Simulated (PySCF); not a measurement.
# C₂H₈GeN₂OSi: a tour of settings, part 2 of 2

PySCF 2.14.0. Atoms count from 0. The steps go on from the part before.

## (4) Shielding tensors: PBE0/pcSseg-1

Job settings and geometry (Å):

```
{"job": {"kind": "nmr", "xc": "PBE0", "basis": "pcSseg-1", "pop": true}, "charge": 0, "multiplicity": 1}
C     -1.860270    -0.853522     0.717163
N     -1.244872     0.330291     1.303662
Ge     0.019196     1.299516     0.458733
C     -0.659667     1.637905    -1.315118
N     -1.048920     1.830579    -2.373374
O      1.554630     0.507353     0.228564
Si     2.362419    -0.768432    -0.378137
H     -2.038822    -0.663582    -0.341397
H     -1.237949    -1.750289     0.805639
H     -2.819129    -1.042296     1.202417
H     -1.118732     0.216236     2.300853
H      0.343158     2.549285     1.218909
H      2.046918    -1.938462     0.448043
H      1.945918    -1.002225    -1.761026
H      3.751707    -0.344368    -0.249085
```

Method: GIAO PBE0/pcSseg-1 NMR shielding, non-relativistic, gas phase.

Standard output:

```text
coarse grid: 59384 points
cycle   1  E = -2631.1425361455  dE =  5.123e-02  |g| = 1.255e+00  |ddm| = 3.713e+00
cycle   2  E = -2630.7172159647  dE =  4.253e-01  |g| = 1.927e+00  |ddm| = 1.961e+00
cycle   3  E = -2631.3143029502  dE = -5.971e-01  |g| = 3.710e-01  |ddm| = 1.491e+00
cycle   4  E = -2631.3375769883  dE = -2.327e-02  |g| = 1.404e-01  |ddm| = 2.672e-01
cycle   5  E = -2631.3404833168  dE = -2.906e-03  |g| = 6.968e-02  |ddm| = 1.090e-01
cycle   6  E = -2631.3414017717  dE = -9.185e-04  |g| = 1.043e-02  |ddm| = 4.636e-02
cycle   7  E = -2631.3414203288  dE = -1.856e-05  |g| = 4.054e-03  |ddm| = 9.884e-03
cycle   8  E = -2631.3414235264  dE = -3.198e-06  |g| = 8.634e-04  |ddm| = 3.229e-03
final grid: 123552 points
cycle   9  E = -2631.3414889230  dE =  2.051e-08  |g| = 1.024e-03  |ddm| = 1.833e-03
cycle  10  E = -2631.3414886741  dE =  2.488e-07  |g| = 1.501e-03  |ddm| = 1.723e-03
cycle  11  E = -2631.3414891110  dE = -4.369e-07  |g| = 2.705e-04  |ddm| = 1.036e-03
cycle  12  E = -2631.3414891250  dE = -1.403e-08  |g| = 6.696e-05  |ddm| = 1.804e-04
cycle  13  E = -2631.3414891260  dE = -9.341e-10  |g| = 1.092e-05  |ddm| = 4.387e-05
converged SCF energy = -2631.3414891260

GIAO shielding tensors (ppm)
atom      isotropic    diamagn.    paramagn.     s11        s22        s33       span
  0 C      152.854     246.342     -93.488    128.427    143.775    186.360     57.933
  1 N      223.497     325.697    -102.200    201.510    213.876    255.106     53.596
  2 Ge    1381.807    2755.568   -1373.761   1223.048   1427.290   1495.082    272.034
  3 C       66.425     265.107    -198.682    -48.787    -42.382    290.445    339.232
  4 N      -89.820     338.116    -427.936   -302.730   -272.930    306.200    608.931
  5 O      297.643     404.225    -106.581    219.519    316.818    356.593    137.074
  6 Si     387.110     880.503    -493.393    344.198    354.436    462.696    118.498
  7 H       28.512      31.618      -3.107     24.072     27.976     33.487      9.416
  8 H       28.641      31.594      -2.953     23.162     27.040     35.721     12.560
  9 H       28.595      28.146       0.449     23.373     26.117     36.295     12.922
 10 H       30.705      32.780      -2.075     21.990     28.611     41.515     19.525
 11 H       26.575      26.973      -0.398     19.575     21.130     39.020     19.446
 12 H       26.487      30.693      -4.205     22.698     25.191     31.573      8.875
 13 H       26.353      30.810      -4.457     22.860     25.250     30.948      8.087
 14 H       26.481      28.895      -2.414     22.568     24.521     32.353      9.786
```

Wall time 94 s (1 thread, shared host).

In short: δ C3 120.5, C0 34.1, N4 357.5, N1 44.2, H12 5.28, H11 5.14 ppm (means over like atoms).

## (5) Shielding tensors: B3LYP/cc-pVDZ

Same as in step 4 but for these lines:

```diff
@@ -1,2 +1,2 @@
-{"job": {"kind": "nmr", "xc": "PBE0", "basis": "pcSseg-1", "pop": true}, "charge": 0, "multiplicity": 1}
+{"job": {"kind": "nmr", "xc": "B3LYP", "basis": "cc-pVDZ", "pop": true}, "charge": 0, "multiplicity": 1}
 C     -1.860270    -0.853522     0.717163
```

With the program's defaults for keys left out, this is: GIAO B3LYP/cc-pVDZ NMR shielding, non-relativistic, gas phase.

Standard output:

```text
coarse grid: 59384 points
cycle   1  E = -2632.1280802645  dE =  2.222e-01  |g| = 9.679e-01  |ddm| = 7.292e+00
cycle   2  E = -2631.5600426065  dE =  5.680e-01  |g| = 1.908e+00  |ddm| = 3.729e+00
cycle   3  E = -2632.3053485999  dE = -7.453e-01  |g| = 2.451e-01  |ddm| = 2.449e+00
cycle   4  E = -2632.3157596851  dE = -1.041e-02  |g| = 1.291e-01  |ddm| = 4.711e-01
cycle   5  E = -2632.3188610508  dE = -3.101e-03  |g| = 5.143e-02  |ddm| = 1.901e-01
cycle   6  E = -2632.3194305744  dE = -5.695e-04  |g| = 1.456e-02  |ddm| = 8.126e-02
cycle   7  E = -2632.3194761764  dE = -4.560e-05  |g| = 2.848e-03  |ddm| = 2.291e-02
cycle   8  E = -2632.3194779995  dE = -1.823e-06  |g| = 5.775e-04  |ddm| = 5.060e-03
final grid: 123552 points
cycle   9  E = -2632.3195343754  dE = -2.253e-08  |g| = 6.901e-04  |ddm| = 3.599e-03
cycle  10  E = -2632.3195342742  dE =  1.012e-07  |g| = 9.706e-04  |ddm| = 2.615e-03
cycle  11  E = -2632.3195344764  dE = -2.022e-07  |g| = 2.597e-04  |ddm| = 1.472e-03
cycle  12  E = -2632.3195344911  dE = -1.470e-08  |g| = 3.151e-05  |ddm| = 3.157e-04
cycle  13  E = -2632.3195344913  dE = -2.115e-10  |g| = 1.114e-05  |ddm| = 5.682e-05
converged SCF energy = -2632.3195344913

GIAO shielding tensors (ppm)
atom      isotropic    diamagn.    paramagn.     s11        s22        s33       span
  0 C      162.450     246.382     -83.932    140.482    152.215    194.651     54.169
  1 N      222.024     311.463     -89.439    198.469    215.913    251.691     53.223
  2 Ge    1607.523    2758.735   -1151.212   1474.599   1642.210   1705.760    231.161
  3 C       86.226     263.196    -176.970    -18.930    -12.042    289.649    308.579
  4 N      -49.188     341.347    -390.535   -241.571   -214.763    308.769    550.339
  5 O      294.154     391.934     -97.780    221.737    314.803    345.922    124.186
  6 Si     453.698     882.527    -428.829    416.430    426.077    518.588    102.158
  7 H       28.730      33.053      -4.324     24.508     28.140     33.540      9.032
  8 H       28.773      32.739      -3.966     23.504     27.322     35.494     11.991
  9 H       28.868      27.976       0.892     23.967     26.555     36.082     12.115
 10 H       30.893      31.285      -0.392     22.533     29.253     40.891     18.358
 11 H       26.721      28.964      -2.243     19.619     21.175     39.368     19.749
 12 H       26.707      31.802      -5.095     22.681     25.459     31.980      9.298
 13 H       26.583      32.000      -5.417     22.842     25.530     31.376      8.534
 14 H       26.687      29.808      -3.121     22.508     24.716     32.836     10.328
```

Run time: 76 s. Hardware: 1 thread, shared host.

In short: δ C3 109.1, C0 32.9, N4 322.4, N1 51.2, H12 5.17, H11 5.11 ppm (means over like atoms).

## (6) NMR shieldings: BP86/pcSseg-1 in acetone

Same as in step 5 but for these lines:

```diff
@@ -1,2 +1,2 @@
-{"job": {"kind": "nmr", "xc": "B3LYP", "basis": "cc-pVDZ", "pop": true}, "charge": 0, "multiplicity": 1}
+{"job": {"kind": "nmr", "xc": "BP86", "basis": "pcSseg-1", "solvent": "acetone", "pop": true, "scf": {"guess": "huckel"}}, "charge": 0, "multiplicity": 1}
 C     -1.860270    -0.853522     0.717163
```

With the program's defaults for keys left out, this is: GIAO BP86/pcSseg-1 NMR shielding, non-relativistic, IEF-PCM acetone.

Standard output:

```text
final grid: 123552 points
cycle   1  E = -2625.8208482683  dE =  3.780e+00  |g| = 5.267e+00  |ddm| = 6.178e+00
cycle   2  E = -2614.6367801092  dE =  1.118e+01  |g| = 7.696e+00  |ddm| = 1.355e+01
cycle   3  E = -2630.6712755443  dE = -1.603e+01  |g| = 2.583e+00  |ddm| = 1.240e+01
cycle   4  E = -2630.4276717406  dE =  2.436e-01  |g| = 2.506e+00  |ddm| = 3.812e+00
cycle   5  E = -2632.2424317522  dE = -1.815e+00  |g| = 7.071e-01  |ddm| = 2.840e+00
cycle   6  E = -2632.3210965526  dE = -7.866e-02  |g| = 4.123e-01  |ddm| = 7.557e-01
cycle   7  E = -2632.3416401108  dE = -2.054e-02  |g| = 2.099e-01  |ddm| = 4.015e-01
cycle   8  E = -2632.3495906222  dE = -7.951e-03  |g| = 9.187e-02  |ddm| = 1.905e-01
cycle   9  E = -2632.3509791619  dE = -1.389e-03  |g| = 2.148e-02  |ddm| = 6.004e-02
cycle  10  E = -2632.3510777961  dE = -9.863e-05  |g| = 4.688e-03  |ddm| = 2.083e-02
cycle  11  E = -2632.3510809798  dE = -3.184e-06  |g| = 2.175e-03  |ddm| = 4.036e-03
cycle  12  E = -2632.3510819557  dE = -9.760e-07  |g| = 8.794e-04  |ddm| = 1.813e-03
cycle  13  E = -2632.3510821135  dE = -1.577e-07  |g| = 1.097e-04  |ddm| = 6.856e-04
cycle  14  E = -2632.3510820887  dE =  2.478e-08  |g| = 3.350e-05  |ddm| = 9.951e-05
cycle  15  E = -2632.3510820889  dE = -1.951e-10  |g| = 1.854e-05  |ddm| = 4.160e-05
converged SCF energy = -2632.3510820889

GIAO shielding tensors (ppm)
atom      isotropic    diamagn.    paramagn.     s11        s22        s33       span
  0 C      146.251     247.136    -100.885    120.407    136.370    181.977     61.570
  1 N      206.345     325.761    -119.415    171.588    203.617    243.832     72.244
  2 Ge    1313.771    2756.629   -1442.858   1129.890   1366.058   1445.366    315.476
  3 C       62.421     263.983    -201.562    -52.217    -48.040    287.521    339.738
  4 N      -64.526     341.225    -405.751   -262.164   -233.563    302.150    564.314
  5 O      280.619     403.644    -123.025    193.926    304.732    343.198    149.272
  6 Si     370.574     881.399    -510.825    324.613    336.488    450.621    126.008
  7 H       28.484      32.070      -3.586     24.308     27.826     33.317      9.009
  8 H       28.340      31.731      -3.391     23.010     26.773     35.236     12.226
  9 H       28.450      27.953       0.496     23.445     26.032     35.872     12.428
 10 H       29.567      32.117      -2.550     21.465     27.554     39.682     18.217
 11 H       26.082      26.991      -0.910     19.052     20.730     38.463     19.411
 12 H       26.240      30.808      -4.567     22.480     24.908     31.333      8.854
 13 H       26.173      31.077      -4.905     22.711     25.029     30.778      8.068
 14 H       26.348      29.044      -2.696     22.425     24.427     32.190      9.765
```

Run time: 89 s. Hardware: 1 thread, shared host.

Key values: σ C3 62.4, C0 146.3, N4 -64.5, N1 206.3, H11 26.08, H12 26.25 ppm (means over like atoms).

## (7) Comparing the runs: NMR shifts

Isotropic shieldings (ppm) of some atoms, chosen among heavy atoms and hydrogens apart, means over like atoms, with basis size and wall time:

```
                     run    C3    H12    H10     N4     N1   Ge2    Si6  functions   time
        WP04/aug-cc-pVDZ  75.8  27.52  30.95  -41.5  215.1  1561  443.7        250  5 min
           PBE0/pcSseg-1  66.4  26.44  30.71  -89.8  223.5  1382  387.1        190   94 s
           B3LYP/cc-pVDZ  86.2  26.66  30.89  -49.2  222.0  1608  453.7        155   76 s
BP86/pcSseg-1 in acetone  62.4  26.25  29.57  -64.5  206.3  1314  370.6        190   89 s
```

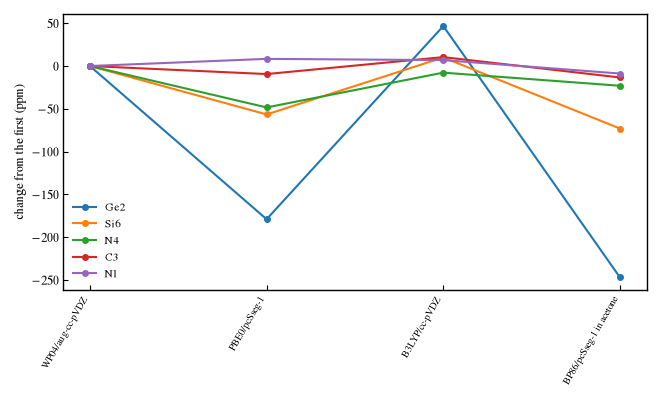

How five of the tabulated atoms move from run to run.

## (8) Summary of results

What follows sums up all 2 parts.

| quantity | value |
| --- | --- |
| 13C shifts against TMS (WP04/aug-cc-pVDZ) | 112.3, 33.4 ppm |
| 1H shifts against TMS (WP04/aug-cc-pVDZ, means over atoms taken as alike) | 5.13, 4.69, 3.05, 1.26 ppm |
| 15N shifts against NH3 (WP04/aug-cc-pVDZ) | 299.5, 42.9 ppm |
| 17O shifts against H2O (WP04/aug-cc-pVDZ) | 33.8 ppm |
| 29Si shifts against TMS (WP04/aug-cc-pVDZ) | -43.3 ppm |
| shieldings of Ge (WP04/aug-cc-pVDZ) | Ge2 1560.8 ppm |
| surface potential, least and greatest | -1.71 V and 1.91 V |
| largest coupling of the table (B97-2/ANO-RCC-VDZP) | 1J(Si,H) Si6–H12, -338.6 Hz |
| range of the shielding of Ge2 | 1314 to 1608 ppm |

Single values in the summary come from the first run of each kind that ended normally (WP04/aug-cc-pVDZ; B97-2/ANO-RCC-VDZP), which need not be the best level. At WP04/aug-cc-pVDZ: The largest span, 546 ppm, is at N4, where the paramagnetic term is -355 ppm. By nearest atom (WP04/aug-cc-pVDZ), the HOMO sits on N1 65 %; H8, H10 about 8 % each and the LUMO on C3 27 %; N4 25 %. Of the pairs tabulated at B97-2/ANO-RCC-VDZP, Si6–H12 (mean over like pairs) couples most strongly (-338.6 Hz; Fermi contact -338.9 Hz). Couplings across rotatable bonds belong to this one conformer; where others are populated, the observed values are averages. Across the 4 runs the shielding of Ge2 moves most, between 1314 (BP86/pcSseg-1 in acetone) and 1608 ppm (B3LYP/cc-pVDZ). Spin-orbit coupling is left out, which matters for shieldings and couplings at and beside the heavy atoms. Couplings from bases without tight functions are rough.
